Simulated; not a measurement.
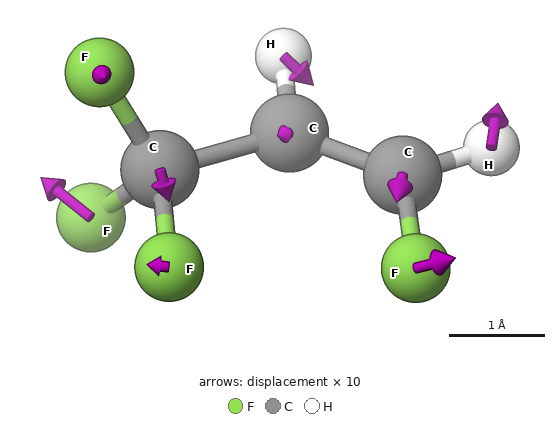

This is a relaxation of C3H2F4 (coarse preliminary run). The starting structure is drawn; purple arrows show the displacements, magnified 10 times. The two geometries are superimposed by the best rigid fit.

A ball-and-stick model, seen from a free direction.

The start comes from a force field.

Level of theory: RKS PBE-D4/def2-SVP. (force threshold 0.03 eV/Å; at most 200 steps)

Question: What happened in the run?

Answer: After 5 geometry steps the energy has fallen by 4.34 kcal/mol. Largest force component: 2.3 eV/Å at the start, 0.018 eV/Å at the end. An F atom moves most after the best rigid fit: 0.075 Å. Largest moves by element: F 0.075 Å, H 0.060 Å, C 0.039 Å. Near-neighbour distances that change, for instance: C–H 1.046 → 1.103 Å, C–F 1.320 → 1.358 Å, C–C 1.518 → 1.497 Å, C–F 1.368 → 1.347 Å. Among the angles between lasting bonds that change: C–C–H 127.7° → 122.6°, F–C–F 104.3° → 107.7°, C–C–H 112.1° → 115.2°.

The run behind this (9 atoms in its input) took 3.7 s of wall time on 4 threads of Intel Xeon Platinum 8581C. The command was `dft run in.yaml --threads 4 --pin off --events-out ev --progress --plain --max-ram 10444MiB`. The host was shared with other jobs. The program was a development build.
